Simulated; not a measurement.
# Single-point calculation, with input and output: Al$_{2}$Si$_{3}$

Al$_{2}$Si$_{3}$ (P-3m1, 5 atoms in the cell), computed with DFT PBE, scalar-relativistic, plane waves, PAW, no spin polarisation.

The structure was made by swapping elements on the sites of another compound; it need not be a known phase. It belongs to a series of runs on one base structure; here: Ga3Ni2 type (P-3m1, No. 164). Figures and captions count atoms from 1; the log counts them from 0 in places.

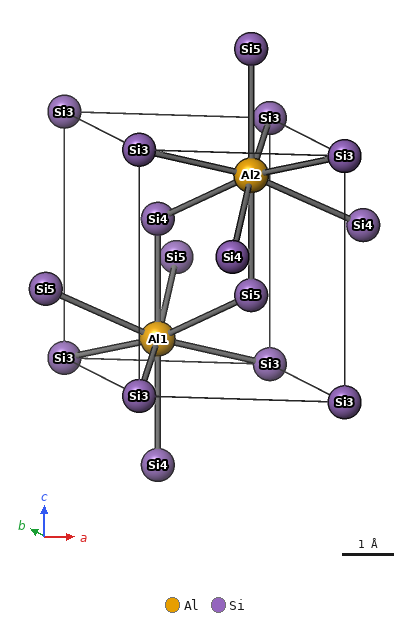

Fig. 1: The structure as given in the input (ball-and-stick view of the cell of the calculation, seen slightly off an axis; bonded neighbours outside the cell are drawn too; atoms are numbered from 1 in the order of the input).

The input
```yaml
crystal:
  lattice:
    - [4.0943336533, 0.0, 0.0]
    - [-2.0471668266, 3.5457969553, 0.0]
    - [0.0, 0.0, 4.9435303064]
  atoms:
    - { symbol: Al, position: [0.3333333333, 0.6666666667, 0.138] }
    - { symbol: Al, position: [0.6666666667, 0.3333333333, 0.862] }
    - { symbol: Si, position: [0.0, 0.0, 0.0] }
    - { symbol: Si, position: [0.3333333333, 0.6666666667, 0.625] }
    - { symbol: Si, position: [0.6666666667, 0.3333333333, 0.375] }
basis:
  ecutwfc: 420
kpoints:
  mp_grid: { grid: [6, 6, 4] }
hamiltonian:
  xc: pbe
scf:
  occupations: { method: gaussian, width: 0.1 }
  lower_state_search: "off"
output:
  forces: true
  stress: true
  eigenvalues: true
```

Run on 1 thread of Arm Neoverse V1, 24 GiB of memory available, shared host.

Launched with:
```bash
dft run input.yaml --threads 1 --pin off --max-ram 2560MiB --backend cpu --events-out ev --progress --plain --runs-dir out
```

Output
```
Engine: dft, aarch64-unknown-linux-gnu
Pseudopotentials: kind: paw
Pseudopotential: Al, paw, valence charge 3, recommended cutoff 420 eV (normal), Al.paw
Pseudopotential: Si, paw, valence charge 4, recommended cutoff 420 eV (normal), Si.paw
Functional definition: PBE
  parameter kappa = 0.804
  parameter beta = 0.06672455060314922
  exchange = pbe_x(kappa = kappa, mu = beta*pi^2/3)
  correlation = pbe_c(beta = beta)
Crystal: 5 atoms, lattice volume = 71.769 Å³
Basis set: ecut = 420 eV, 1385 PW (Γ), exchange–correlation on 60×60×72 points (8 copies of the dense FFT grid, shifted against one another)
Bands: 14, of which v1, the nominal top of the filled ones, is band 9 counted from 1 (8 counted from 0)
Symmetry: 12 space group operations
Space group: P-3m1 (ITA 164), of the structure as read, at distance tolerance 4.2e-5 Å
k-points: 24 of 144
Non-local potential: Al, projectors of the file, l = 0: 2, l = 1: 2, l = 2: 1
Non-local potential: Si, projectors of the file, l = 0: 2, l = 1: 2, l = 2: 2
PAW form: soft (Blöchl's): semilocal exchange-correlation on the pseudo side does not see the compensation charge
PAW one-centre angular grid: Al, 110 points (default); XC on 64 Gauss nodes
PAW one-centre angular grid: Si, 110 points (default); XC on 64 Gauss nodes
Initial density: superposition of atomic densities (neutral atoms: chi_scale 0, normalization atom), corrected by the library's trained network
Initial wavefunctions: pseudopotential atomic-orbital guess
Functional: x = pbe(κ = 0.804, μ = 0.2195149727645171), c = pbe(β = 0.06672455060314922)
SCF iter   1: F=—  HF=-2979.863144 eV  |F-HF|=—  |Δ(HF+E_count)|=         —  Δρ=3.17e-3  dr2=8.66e-3  ethr=1.77e-3  ⟨swp⟩=7.9  Hψ=2488  notcnv=0
preconditioner: auto → none  [metal: Δε(μ)=0.098 eV  Ē_g=8.059 eV  σ=0.100 eV  W_gap=0.46  n_scr=8 (ndim 8)  ℏωp=18.6 eV  f_vac=0.000  D(μ)=1.12/eV (n_scr^D=2)  sad-step TF]
SCF iter   2: F=—  HF=-2979.861996 eV  |F-HF|=—  |Δ(HF+E_count)|=   1.15e-3  Δρ=1.87e-3  dr2=3.15e-3  ethr=4.81e-5  ⟨swp⟩=1.7  Hψ=659  notcnv=0  defer=1
SCF iter   3: F=—  HF=-2979.861536 eV  |F-HF|=—  |Δ(HF+E_count)|=   4.61e-4  Δρ=3.58e-4  dr2=3.81e-4  ethr=1.75e-5  ⟨swp⟩=2.6  Hψ=537  notcnv=0  defer=1
SCF iter   4: F=—  HF=-2979.861487 eV  |F-HF|=—  |Δ(HF+E_count)|=   4.91e-5  Δρ=2.22e-4  dr2=1.61e-4  ethr=2.12e-6  ⟨swp⟩=2.1  Hψ=496  notcnv=0  defer=1
SCF iter   5: F=—  HF=-2979.861458 eV  |F-HF|=—  |Δ(HF+E_count)|=   2.92e-5  Δρ=9.64e-5  dr2=2.80e-5  ethr=8.95e-7  ⟨swp⟩=1.4  Hψ=380  notcnv=0  defer=1
SCF iter   6: F=—  HF=-2979.861566 eV  |F-HF|=—  |Δ(HF+E_count)|=   1.09e-4  Δρ=2.18e-5  dr2=1.45e-6  ethr=1.56e-7  ⟨swp⟩=2.4  Hψ=489  notcnv=0  defer=1
SCF iter   7: F=-2979.861566 eV  HF=-2979.861566 eV  |F-HF|=1.45e-8  |Δ(HF+E_count)|=   2.32e-7  Δρ=4.76e-6  dr2=3.29e-8  ethr=5.56e-10  ⟨swp⟩=5.9  Hψ=1737  notcnv=0
SCF 1 converged in 7 iterations: F = -2979.861566 eV  dr2 = 3.29e-8
  greatest PAW one-centre occupation: 0.680 electrons in one spin orbital (limit 2), on the Si atom at site 2 (counted from 0), in its partial waves of l = 0
```

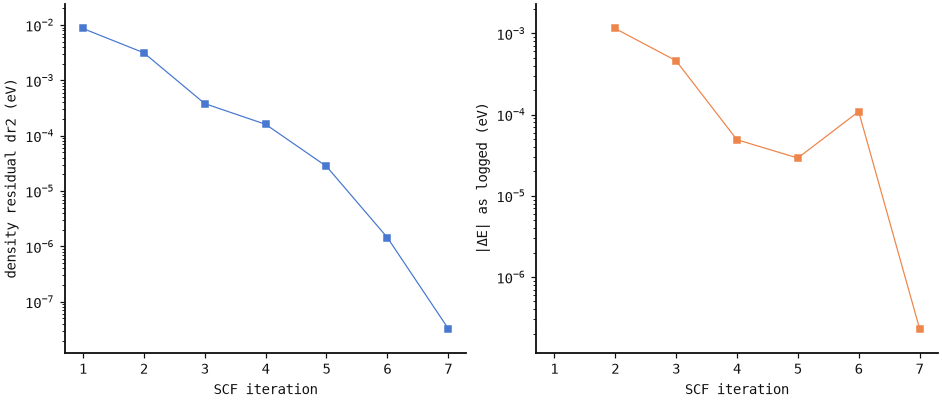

Fig. 2: Convergence of the self-consistent field: density residual dr2 and size of the energy change against the SCF iteration. The residual falls at every step.

```
SCF converged after 7 iterations
Free energy (F): -2979.861566 eV
Harris-Foulkes:  -2979.861566 eV  (|F-HF|=1.45e-8)
Internal energy: -2979.855583 eV  (E = F + TS)
E sigma→0 (E₀):  -2979.858575 eV
Entropy (-TS):   -0.005982 eV (-1.196 meV/atom)
Fermi energy:    10.086088 eV
--- Per-component energies (eV) ---
  E_band       = 81.295609
  E_kinetic    = 180.858737
  E_local      = -1.313080  (includes V_loc(G=0)·N_el)
  E_nonlocal   = 100.008307
  E_hartree    = 11.721045
  E_xc         = -252.027549
  E_vxc        = -207.220086  (∫ρ·V_xc dr)
  E_paw        = -2472.841543  (= ΣΔE_a)
  E_vpaw       = -14.480815  (= ΣTr[D̂ρ^β])
  E_aug_tail   = 0.000016  (compensation charges beyond the density's cutoff)
  E_ewald      = -546.261518
  E_smearing   = -0.005982  (= −TS)
  E_closure    = -0.000000  (closes the sum)
  Σ components = -2979.861566   (vs F -2979.861566, Δ=0.00e0)
--- Forces (eV/Å), atoms counted from 1 ---
  atom   1  Al     0.00000000    -0.00000000     0.38243980
  atom   2  Al     0.00000000     0.00000000    -0.38243980
  atom   3  Si     0.00000000    -0.00000000     0.00000000
  atom   4  Si    -0.00000000     0.00000000    -0.18649629
  atom   5  Si     0.00000000    -0.00000000     0.18649629
  max |Σ_I F_I| component: 5.55e-17 eV/Å
--- Stress (GPa, compression-positive) ---
       17.912446      -0.000000      -0.000000
       -0.000000      17.912446      -0.000000
       -0.000000      -0.000000      19.222824
  P = ⅓ Tr σ = 18.3492 GPa (183.492 kbar)
--- Band table (eV; the first three rows and the last of 24) ---
  k-point 0: bands = ["-3.7246", "1.6560", "2.3680", "6.7940", "6.7940", "7.2103", "7.2103", "7.6964", "9.2865", "12.0809", "12.0809", "12.3871", "12.3955", "12.3955"]
  k-point 1: bands = ["-3.3803", "-0.3990", "4.9429", "7.1046", "7.1046", "7.3907", "7.3907", "7.9678", "9.2262", "9.9119", "9.9119", "11.4352", "12.0158", "12.0158"]
  k-point 2: bands = ["-2.6550", "-1.8076", "7.4709", "7.4709", "7.7162", "7.9463", "8.1097", "8.1097", "8.3328", "8.3328", "8.4948", "10.5008", "11.1937", "11.1937"]
  k-point 23: bands = ["0.7744", "0.7982", "0.7982", "1.7043", "1.7043", "4.1690", "10.6115", "10.6115", "11.6132", "12.1033", "12.8064", "12.8064", "13.3015", "13.3015"]
```

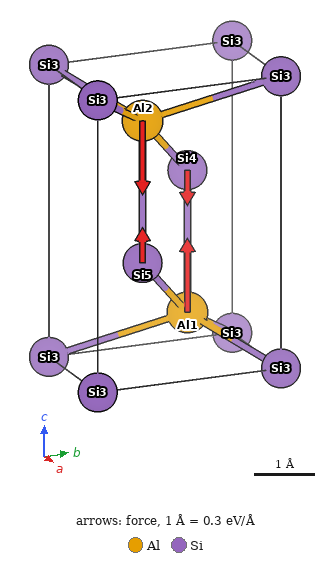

Fig. 3: Forces on the atoms as red arrows (ball-and-stick view of the cell of the calculation, seen slightly off an axis; atoms are numbered from 1 in the order of the input). The largest act on Al1, Al2 (0.38 eV/Å); Si4, Si5 (0.19 eV/Å). The geometry is not a stationary point of this energy.

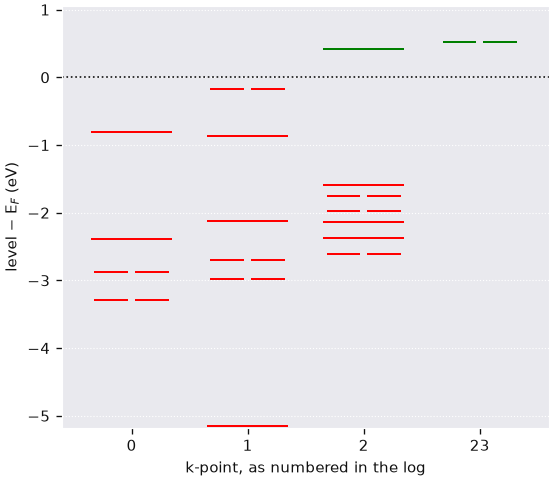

Fig. 4: Kohn–Sham levels near the Fermi level (dotted) at the few k-points that the log prints; levels within 0.02 eV of each other stand side by side. The system is metallic on the full mesh.

Summary

```tsv
quantity	value
outcome	converged
space group (tolerance 0.01 Å)	P-3m1 (164)
electrons treated	18
free energy	−2979.8616 eV
Fermi energy	10.086 eV
gap on the k-point mesh	none (metallic)
pressure	18.35 GPa
largest force (length of the vector)	0.382 eV/Å
wall time	1.9 s
peak memory	0.31 GiB
```

Remarks

The cell is under a pressure of 18.3 GPa at this level, so it is not at its equilibrium volume.
